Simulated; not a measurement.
## Nudged elastic band, with input and output: SnH5ClO2 (part 2 of 2)

Continued. System: SnH5ClO2. Method: RKS BHLYP-D4/def2-SVP. It belongs to a series of runs on one base structure; here: band between the two ends.

Geometry of the input (Å):
```
Sn -0.3191  -0.1781  -0.1760
O  -0.3369  0.2454  1.7871
H  -0.3271  -0.5057  2.3789
O  1.5542  -0.5706  -0.5858
H  2.1475  0.1045  -0.2520
H  -0.8979  1.2395  -0.8946
H  -1.1618  -1.6297  -0.4112
Cl 1.9996  2.0266  1.5416
H  0.9650  1.2907  1.9133
```

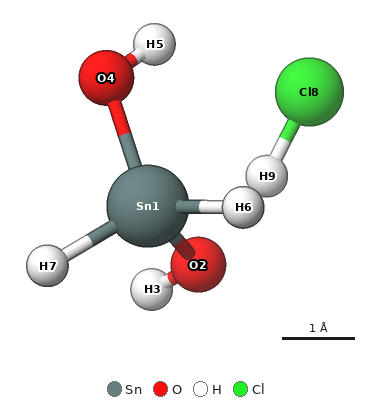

Fig. 1: The structure as given in the input (ball-and-stick view, seen at a tilt; atoms are numbered from 1 in the order of the input). Sticks mark near contacts.

## What the program printed, continued
```
NEB iter  40: max|band force component| = 6.627e-2 eV/Å  barrier→ = 0.2000 eV  barrier← = 0.9469 eV  CI = image 4  Δτ_max = 0.0250 Å  (180 SCF iters)
the calculation of the forces begins
reference -22519.27230025 eV, -827.5679929231 hartree; 30, 30 occupied and 67, 67 virtual orbitals, 1093 factors
1094 factors; integrals over basis functions are off by at most 5.2e-4 eV
mean field evaluation 2016: about -22518.5280 eV, gradient 1.7e-3 eV
mean field -22518.52798561 eV, -827.5406398646 hartree, gradient 8.2e-5 eV, S^2 0.000000; 1 other end points of the search recorded, 0 dependent functions left out
the calculation of the forces begins
reference -22518.52815578 eV, -827.5406461181 hartree; 30, 30 occupied and 67, 67 virtual orbitals, 1094 factors
NEB iter  41: max|band force component| = 4.871e-2 eV/Å  barrier→ = 0.1995 eV  barrier← = 0.9464 eV  CI = image 4  Δτ_max = 0.0000 Å  (360 SCF iters)
```

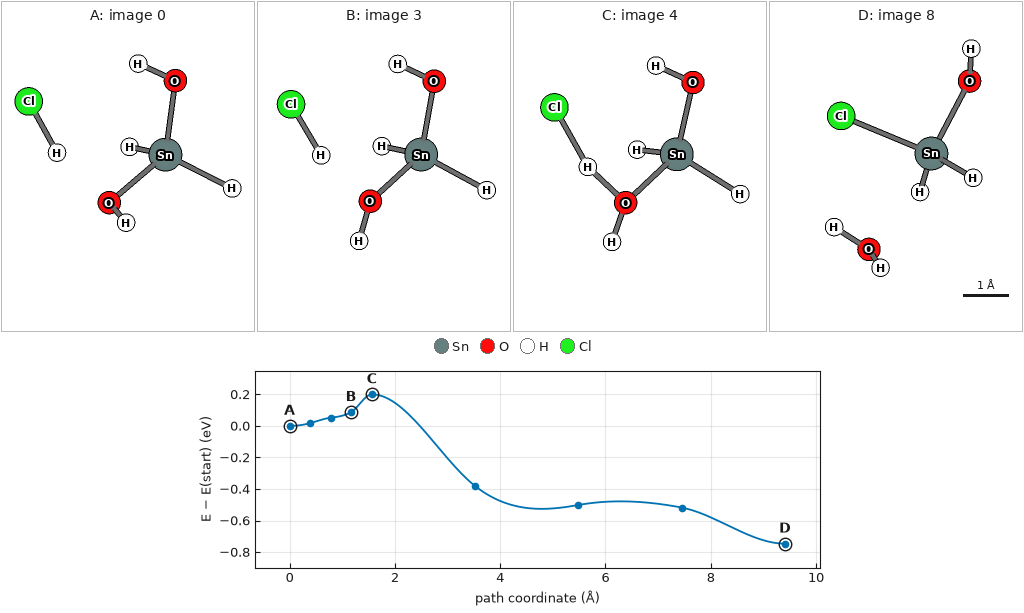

Fig. 2: Images of the last band (counted from 0; ball-and-stick, seen at a tilt) above the energy along the path; the line is a cubic interpolation that uses the forces. The highest image is number 4, 0.200 eV above the start and 0.946 eV above the end (the climbing image); the end lies 0.747 eV below the start. The path is 9.41 Å long. The band converged in 41 iterations.

```
Total energy: -22518.78759159 eV, -827.5501802084 hartree
Atom 0 at    -0.172533    -0.121316    -0.192465 Å, force    -0.011776     0.001366     0.028381 eV/Å
Atom 1 at    -0.009107    -0.052204     1.885631 Å, force    -0.003447    -0.042186    -0.050114 eV/Å
Atom 2 at    -0.761850     0.079116     2.462895 Å, force     0.011481     0.028203     0.007442 eV/Å
Atom 3 at     1.648780    -0.511190    -0.736093 Å, force     0.007983     0.003737    -0.010401 eV/Å
Atom 4 at     2.233338     0.153274    -0.355655 Å, force     0.002882    -0.005067     0.004709 eV/Å
Atom 5 at    -0.865643     1.344251    -0.668595 Å, force    -0.000070    -0.000793    -0.001190 eV/Å
Atom 6 at    -1.081264    -1.532627    -0.428328 Å, force     0.000430    -0.002297    -0.000260 eV/Å
Atom 7 at     1.818824     1.862872     1.399394 Å, force     0.005867     0.007793    -0.002591 eV/Å
Atom 8 at     0.813054     0.800424     1.934514 Å, force    -0.013349     0.009243     0.024024 eV/Å
Dipole moment:    -1.129121    -0.308044    -0.003696 e Å
this run last wrote the band of iteration 41 to [file]
```

## The last band as extended XYZ (Å, eV, eV/Å)
```
9
Properties=species:S:1:pos:R:3:forces:R:3 image=0 energy=-22518.98696
Sn   -0.3191   -0.1781   -0.1760    0.0016  -0.0003   0.0163
O    -0.3369    0.2454    1.7871   -0.0019  -0.0026  -0.0056
H    -0.3271   -0.5057    2.3789   -0.0049  -0.0023   0.0008
O     1.5542   -0.5706   -0.5858   -0.0130  -0.0144  -0.0108
H     2.1475    0.1045   -0.2520    0.0091   0.0149   0.0061
H    -0.8979    1.2395   -0.8946    0.0001  -0.0029  -0.0034
H    -1.1618   -1.6297   -0.4112    0.0001   0.0000  -0.0058
Cl    1.9996    2.0266    1.5416   -0.0116  -0.0080   0.0061
H     0.9650    1.2907    1.9133    0.0205   0.0156  -0.0037
9
Properties=species:S:1:pos:R:3:forces:R:3 image=1 energy=-22518.96953
Sn   -0.2993   -0.2008   -0.1714   -0.0075   0.0083  -0.0028
O    -0.2669    0.2275    1.7859   -0.0435   0.0432  -0.0102
H    -0.6124   -0.4104    2.4063    0.0550  -0.0560  -0.0005
O     1.5728   -0.5000   -0.6527   -0.0072  -0.0029   0.0155
H     2.1512    0.1816   -0.3049   -0.0013  -0.0059   0.0062
H    -0.9576    1.1832   -0.8909    0.0028   0.0014  -0.0239
H    -1.0909   -1.6857   -0.3827   -0.0043   0.0041   0.0099
Cl    2.0618    1.9959    1.5544    0.0092  -0.0080   0.0082
H     1.0649    1.2313    1.9574   -0.0033   0.0158  -0.0024
9
Properties=species:S:1:pos:R:3:forces:R:3 image=2 energy=-22518.93526
Sn   -0.2790   -0.2115   -0.1636   -0.0046  -0.0032  -0.0032
O    -0.1072    0.0435    1.8165   -0.0099   0.0124  -0.0055
H    -0.8009   -0.2358    2.4093   -0.0025  -0.0271  -0.0024
O     1.5759   -0.4598   -0.7211   -0.0100   0.0060   0.0069
H     2.1570    0.2043   -0.3449   -0.0024  -0.0024   0.0010
H    -0.9728    1.2099   -0.7783   -0.0068  -0.0052  -0.0148
H    -1.0907   -1.6737   -0.4441   -0.0023  -0.0042   0.0010
Cl    2.0364    1.9908    1.5510    0.0188  -0.0006   0.0115
H     1.1049    1.1549    1.9763    0.0196   0.0245   0.0055
9
Properties=species:S:1:pos:R:3:forces:R:3 image=3 energy=-22518.89982
Sn   -0.2294   -0.1954   -0.1593   -0.0267  -0.0461   0.0052
O    -0.0550   -0.0911    1.8506   -0.0286  -0.0365  -0.0119
H    -0.8296   -0.0158    2.4050   -0.0474  -0.0353  -0.0392
O     1.6188   -0.4778   -0.7189   -0.0520   0.0195   0.0246
H     2.2032    0.1882   -0.3501   -0.0141  -0.0091  -0.0036
H    -0.9000    1.2735   -0.6825   -0.0078  -0.0239  -0.0084
H    -1.0778   -1.6208   -0.4911   -0.0206  -0.0346  -0.0404
Cl    1.8819    1.9503    1.5112    0.0770   0.0528   0.0628
H     1.0114    1.0114    1.9363    0.1202   0.1132   0.0109
9
Properties=species:S:1:pos:R:3:forces:R:3 image=4 energy=-22518.78742
Sn   -0.1725   -0.1213   -0.1925   -0.0118   0.0014   0.0284
O    -0.0091   -0.0522    1.8856   -0.0034  -0.0422  -0.0501
H    -0.7619    0.0791    2.4629    0.0115   0.0282   0.0074
O     1.6488   -0.5112   -0.7361    0.0080   0.0037  -0.0104
H     2.2333    0.1533   -0.3557    0.0029  -0.0051   0.0047
H    -0.8656    1.3443   -0.6686   -0.0001  -0.0008  -0.0012
H    -1.0813   -1.5326   -0.4283    0.0004  -0.0023  -0.0003
Cl    1.8188    1.8629    1.3994    0.0059   0.0078  -0.0026
H     0.8131    0.8004    1.9345   -0.0133   0.0092   0.0240
9
Properties=species:S:1:pos:R:3:forces:R:3 image=5 energy=-22519.36694
Sn    0.0364    0.3674   -0.3226    0.0288   0.0798  -0.0225
O     0.1218   -0.4006    2.2910    0.0267  -0.0687   0.0678
H    -0.7061   -0.2201    2.7343    0.0130  -0.0510   0.0515
O     1.6323   -0.6419   -0.8435    0.0069  -0.0276  -0.0210
H     2.4354   -0.1697   -0.6284    0.0321  -0.0329  -0.0497
H    -0.5087    1.4605   -1.5127    0.0471   0.0033  -0.1485
H    -1.1792   -0.7663    0.0167    0.0013   0.1162   0.0838
Cl    1.1006    2.0527    1.0534   -0.1335   0.0482  -0.0627
H     0.6911    0.3406    2.5131   -0.0223  -0.0673   0.1013
9
Properties=species:S:1:pos:R:3:forces:R:3 image=6 energy=-22519.48897
Sn    0.2348    0.5818   -0.7459   -0.0137  -0.0183   0.0153
O    -0.0059   -0.3913    2.8603   -0.0008   0.0131  -0.0419
H    -0.5110   -0.4688    3.6670    0.0124   0.0025  -0.0494
O     1.8817   -0.3346   -1.2921   -0.0371  -0.0356   0.0653
H     2.1482   -1.0615   -0.7314    0.0282   0.0568   0.0215
H    -0.2007    1.4929   -2.1046   -0.0019  -0.0018   0.0249
H    -0.8773   -0.4964   -0.0691   -0.0391  -0.0022  -0.0038
Cl    0.7709    2.1570    0.9420    0.0222   0.0012   0.0007
H     0.1830    0.5436    2.7751    0.0297  -0.0156  -0.0327
9
Properties=species:S:1:pos:R:3:forces:R:3 image=7 energy=-22519.50458
Sn    0.3830    0.3773   -0.5073   -0.0075  -0.0122   0.0059
O    -0.8688    0.2582    2.7302   -0.0235   0.0204   0.0031
H    -0.6603   -0.4424    3.3444   -0.0063  -0.0012  -0.0140
O     1.8050   -0.3171   -1.6713    0.0001   0.0020  -0.0139
H     2.4303   -0.9014   -1.2472    0.0125   0.0089  -0.0176
H    -0.4719    1.4671   -1.4754   -0.0135   0.0002   0.0261
H    -0.4181   -0.9038    0.2436    0.0194  -0.0179   0.0094
Cl    1.5261    1.6538    1.1371    0.0284  -0.0165   0.0053
H    -0.1016    0.8310    2.7471   -0.0097   0.0162  -0.0042
9
Properties=species:S:1:pos:R:3:forces:R:3 image=8 energy=-22519.73384
Sn    0.4628    0.1089   -0.1142   -0.0039  -0.0022  -0.0002
O    -0.9153    0.6416    2.1873    0.0036   0.0113  -0.0097
H    -1.1103   -0.0803    2.7830    0.0042  -0.0033   0.0070
O     1.5488   -0.1228   -1.7463    0.0014   0.0002  -0.0052
H     2.4008   -0.5364   -1.6258   -0.0013   0.0012   0.0026
H    -0.7100    1.1995   -0.6315    0.0006  -0.0002  -0.0005
H     0.1218   -1.4441    0.4754   -0.0007   0.0000   0.0018
Cl    2.0183    1.1339    1.3753    0.0031   0.0011   0.0027
H    -0.1934    1.1223    2.5980   -0.0070  -0.0081   0.0016
```

## Summary

```tsv
quantity	value
outcome	converged
highest image above the start	0.200 eV
highest image above the end	0.946 eV
hardware	2 threads of Intel Xeon (Granite Rapids), 32 GiB of memory available, shared host
wall time	7.5 min (CPU time 14 min)
peak memory	0.24 GiB
```

## Remarks

Whether the highest image is a saddle point, and of what order, was not checked.
